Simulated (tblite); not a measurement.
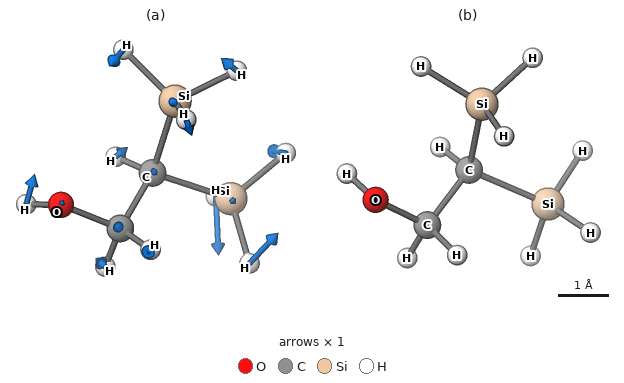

The structure of C₂H₁₀OSi₂ before (left) and after (right) a relaxation, at one scale. The blue arrows give the displacements, at their true length.

A ball-and-stick model, seen from a free direction.

Method: tblite, GFN2-xTB geometry optimisation, gas phase. 

### Describe what moved and what it gained.

The atom that moves furthest after the best rigid fit is an H atom (1.29 Å). By element the largest moves are H 1.29 Å, C 0.27 Å, Si 0.22 Å, O 0.11 Å. Near-neighbour distances that change, for instance: C–Si 1.862 → 1.912 Å, H–O 1.000 → 0.963 Å, C–H 1.125 → 1.097 Å, C–Si 1.877 → 1.900 Å. Bond angles that change, for instance: Si–C–Si 106.1° → 115.2°, H–Si–H 114.6° → 108.9°, C–C–Si 113.2° → 107.5°. Among other motions, groups turn about C–Si by about 55°, C–Si by about 25°, C–O by about 25°. After 157 geometry steps the energy has fallen by 0.488 eV.

The GFN2-xTB geometry optimisation behind this (15 atoms in its input) took 1.5 s (wall time) on one thread of Arm Neoverse N1, with a peak memory of 0.18 GiB. The host was shared with other jobs.
